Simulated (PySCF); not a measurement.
**One shape, several levels: C5H8O2 (methyl crotonate)**

Wanted: a comparison of 6 runs (HF/STO-3G, HF/3-21G, B2PLYP/6-31G*, B3LYP/6-31G*, wB97M-V/6-31G*, SCS-MP2/6-31G*) of C5H8O2 (methyl crotonate). 

Program for the calculation: PySCF 2.14.0.

1 further run of the same task is left out (set aside as unsound or not needed).

### 1 Starting point

C5H8O2: 15 atoms, total charge 0, spin state singlet. As SMILES, `C/C=C/C(=O)OC`. The coordinates come from a GFN2-xTB relaxation. This is one conformer, not always the lowest.

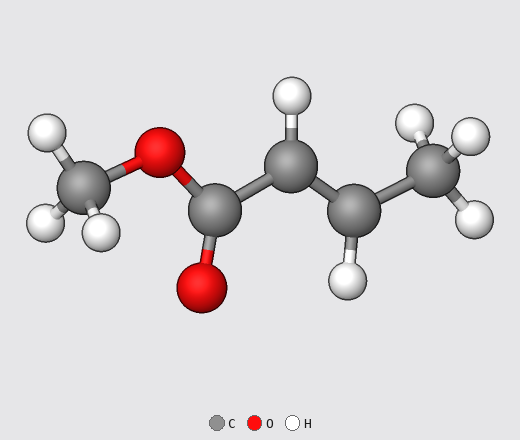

Viewed from a chosen angle; carbon grey, oxygen red, hydrogen white.

### 2 The energy at HF/STO-3G (run 1)

Contents of run.py:

```python
# methyl crotonate
from pyscf import gto, scf

mol = gto.Mole()
mol.atom = '''
C     -5.131306     1.269669     2.045666
C     -2.686586     1.497438     0.668717
C     -0.917197    -0.289601     0.608908
C      1.453993     0.076439    -0.790529
O      2.030662     1.935779    -1.979923
O      2.954549    -1.966827    -0.585853
C      5.305425    -1.829576    -1.866501
H     -4.791287     1.022909     4.061267
H     -6.299572     2.934234     1.773905
H     -6.168198    -0.384446     1.393503
H     -2.322473     3.233888    -0.348409
H     -1.117716    -2.079077     1.567698
H      6.423274    -0.250748    -1.147196
H      6.261041    -3.612873    -1.511082
H      5.005374    -1.557210    -3.890171
'''
mol.verbose = 3
mol.spin = 0
mol.charge = 0
mol.unit = 'bohr'
mol.basis = 'sto-3g'
mol.max_memory = 1860
mol.build()

mf = scf.RHF(mol)
mf.conv_tol = 1e-10
mf.kernel()
if not mf.converged:
    mf = mf.newton().run(mf.mo_coeff, mf.mo_occ)

e_tot = mf.e_tot
print('E(%s) = %.9f' % ('HF', e_tot))
```

Run with:

```bash
$ OMP_NUM_THREADS=1 python run.py
```

The log of the run:

```text
converged SCF energy = -339.326363036351
E(HF) = -339.326363036
```

Run time: 1.8 s. Hardware: 1 thread of Intel Xeon at 2.70GHz, shared host; peak memory 0.1 GiB.

### 3 A single-point energy at HF/3-21G (run 2)

Contents of job.py:

```python
# methyl crotonate
from pyscf import gto

mol = gto.M(
    atom='''
C   -2.715370   0.671880   1.082520
C   -1.421680   0.792410   0.353870
C   -0.485360  -0.153250   0.322220
C    0.769420   0.040450  -0.418330
O    1.074580   1.024370  -1.047730
O    1.563480  -1.040800  -0.310020
C    2.807510  -0.968170  -0.987710
H   -2.535440   0.541300   2.149130
H   -3.333590   1.552730   0.938710
H   -3.264070  -0.203440   0.737410
H   -1.229000   1.711300  -0.184370
H   -0.591470  -1.100200   0.829590
H    3.399050  -0.132690  -0.607070
H    3.313200  -1.911850  -0.799630
H    2.648730  -0.824040  -2.058590
''',
    verbose=3,
    max_memory=1860,
    basis='3-21g',
    charge=0,
)

mf = mol.RHF()
mf.conv_tol = 1e-10
mf.kernel()
if not mf.converged:
    mf = mf.newton().run(mf.mo_coeff, mf.mo_occ)

etot = mf.e_tot
print(f'total energy: {etot:.8f} hartree')
```

Run with:

```bash
$ OMP_NUM_THREADS=1 python job.py
```

The log of the run:

```text
converged SCF energy = -341.802863470569
total energy: -341.80286347 hartree
```

Wall time 1.9 s (1 thread of Intel Xeon at 2.70GHz, shared host); peak memory 0.15 GiB.

Run 3 isn't shown in full; the table further down has it.

### 4 The energy at B3LYP/6-31G(d) (spherical functions) (run 4)

Contents of input.py:

```python
from pyscf import gto, dft

system = gto.Mole()
system.atom = '''
C     -5.131306     1.269669     2.045666
C     -2.686586     1.497438     0.668717
C     -0.917197    -0.289601     0.608908
C      1.453993     0.076439    -0.790529
O      2.030662     1.935779    -1.979923
O      2.954549    -1.966827    -0.585853
C      5.305425    -1.829576    -1.866501
H     -4.791287     1.022909     4.061267
H     -6.299572     2.934234     1.773905
H     -6.168198    -0.384446     1.393503
H     -2.322473     3.233888    -0.348409
H     -1.117716    -2.079077     1.567698
H      6.423274    -0.250748    -1.147196
H      6.261041    -3.612873    -1.511082
H      5.005374    -1.557210    -3.890171
'''
system.verbose = 3
system.spin = 0
system.basis = '6-31g*'
system.unit = 'bohr'
system.max_memory = 1860
system.build()

ks = dft.RKS(system, xc='b3lyp')
ks.conv_tol = 1e-10
ks.grids.level = 5
ks.kernel()
if not ks.converged:
    ks = ks.newton().run(ks.mo_coeff, ks.mo_occ)

e_tot = ks.e_tot
print('E = %.10f Eh' % e_tot)
```

Run with:

```bash
$ OMP_NUM_THREADS=1 python input.py
```

The log of the run:

```text
converged SCF energy = -345.779430107078
E = -345.7794301071 Eh
```

Wall time 47 s (1 thread of Intel Xeon at 2.70GHz, shared host); peak memory 0.64 GiB.

Run 5 isn't shown in full; the table further down has it.

### 5 The energy at SCS-MP2/6-31G(d) (spherical functions) (run 6)

Contents of run.py:

```python
from pyscf import gto, scf, mp

mol = gto.M(
    atom='''
C     -2.715370     0.671880     1.082520
C     -1.421680     0.792410     0.353870
C     -0.485360    -0.153250     0.322220
C      0.769420     0.040450    -0.418330
O      1.074580     1.024370    -1.047730
O      1.563480    -1.040800    -0.310020
C      2.807510    -0.968170    -0.987710
H     -2.535440     0.541300     2.149130
H     -3.333590     1.552730     0.938710
H     -3.264070    -0.203440     0.737410
H     -1.229000     1.711300    -0.184370
H     -0.591470    -1.100200     0.829590
H      3.399050    -0.132690    -0.607070
H      3.313200    -1.911850    -0.799630
H      2.648730    -0.824040    -2.058590
''',
    charge=0,
    verbose=4,
    basis='6-31g*',
    max_memory=1860,
)

mf = scf.RHF(mol)
mf.conv_tol = 1e-10
mf.kernel()
if not mf.converged:
    mf = mf.newton().run(mf.mo_coeff, mf.mo_occ)

pt = mp.MP2(mf, frozen=7).run()
e_tot = mf.e_tot + 1.2 * pt.e_corr_os + pt.e_corr_ss / 3
print('E = %.10f Eh' % e_tot)
```

Run with:

```bash
$ OMP_NUM_THREADS=1 python run.py
```

The log of the run:

```text
PySCF version 2.14.0

[... 73 lines left out ...]
converged SCF energy = -343.716142913779
[... 1 line left out ...]
******** <class 'pyscf.mp.mp2.RMP2'> ********
nocc = 20, nmo = 107
frozen orbitals 7
E(RMP2) = -344.690685801911  E_corr = -0.974542888131401
E(SCS-RMP2) = -344.667320724664  E_corr = -0.951177810884333
E_corr(same-spin) = -0.251854217161555
E_corr(oppo-spin) = -0.722688670969845
E = -344.6673207247 Eh
```

It took 5.1 s on 1 thread of Intel Xeon at 2.70GHz, shared host; peak memory 0.39 GiB.

### 6 All runs side by side

```
run                                 level  frozen core orbitals  integration grid  energy (Eh)  dipole moment (D) of the reference  HOMO energy (eV)  LUMO energy (eV)  wall time
  1                             HF/STO-3G                     –                 –  -339.326363                                1.06             -8.24              6.48      1.8 s
  2                              HF/3-21G                     –                 –  -341.802863                                1.69            -10.15              3.08      1.9 s
  3   B2PLYP/6-31G* (spherical functions)                     7                 5  -345.407928                                1.82             -8.40              0.67       44 s
  4    B3LYP/6-31G* (spherical functions)                     –                 5  -345.779430                                1.75             -7.18             -0.96       47 s
  5  wB97M-V/6-31G* (spherical functions)                     –                 5  -345.637203                                1.71             -9.67              1.44    5.1 min
  6  SCS-MP2/6-31G* (spherical functions)                     7                 –  -344.667321                                1.95            -10.09              3.09      5.1 s
```

### 7 Outcome

```
                                          quantity          value
                               run 6: total energy  -344.66732 Eh
       run 6: dipole moment (Hartree–Fock density)         1.95 D
        run 6: HOMO energy (Hartree–Fock orbitals)      -10.09 eV
        run 6: LUMO energy (Hartree–Fock orbitals)        3.09 eV
      run 6: HOMO–LUMO gap (Hartree–Fock orbitals)       13.19 eV
run 6: correlation energy (7 core orbitals frozen)     -951.2 mEh
```

In words: Over runs 1, 2, 3, 4, 5 the dipole moment (its size) runs from 1.06 D (HF/STO-3G) to 1.82 D (B2PLYP/6-31G*). The two ends differ in method and basis. A double hybrid's value is that of its SCF part. Over runs 1, 2, 3, 4, 5 the HOMO–LUMO gap runs from 6.22 eV (B3LYP/6-31G*) to 14.73 eV (HF/STO-3G). Totals of different functionals can't be ranked against each other. In run 1 the basis is minimal, so the values are rough. All runs together took 6.8 min, the longest 5.1 min.
